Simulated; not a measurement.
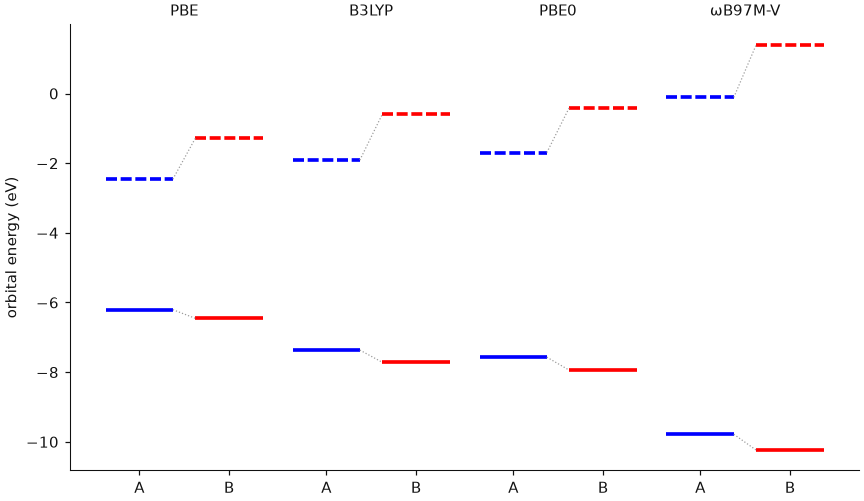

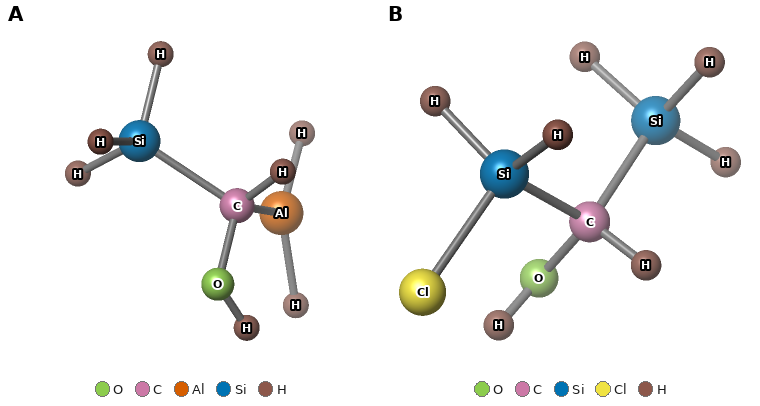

One change: A, CH₇AlOSi (SMILES O[C@@H]([AlH2])[SiH3]), becomes B, CH₇ClOSi₂ (SMILES O[C@@H]([SiH3])[SiH2]Cl). AlH₂ on C is replaced by SiH₂Cl (bound through Si). HOMO (solid) and LUMO (dashed) computed in def2-TZVPP at PBE0-D4/def2-TZVP geometries, both minima by their frequencies, gas phase. Empty levels above zero depend strongly on the basis.

What does the change do to HOMO and LUMO?

PBE: the HOMO falls by 0.25 eV, the LUMO rises by 1.17 eV, and the separation goes from 3.75 to 5.17 eV. B3LYP: the HOMO falls by 0.35 eV, the LUMO rises by 1.32 eV, and the separation goes from 5.45 to 7.12 eV. PBE0: the HOMO falls by 0.37 eV, the LUMO rises by 1.29 eV, and the separation goes from 5.87 to 7.54 eV. ωB97M-V: the HOMO falls by 0.46 eV, the LUMO rises by 1.51 eV, and the separation goes from 9.67 to 11.64 eV.

Do the functionals agree on the effect?

They agree on the direction for both levels; the HOMO shift lies between −0.46 and −0.25 eV and the LUMO shift between 1.17 and 1.51 eV, while the separations themselves differ by up to 6.5 eV between functionals.

Known limits of this run: one conformer of each flexible molecule.
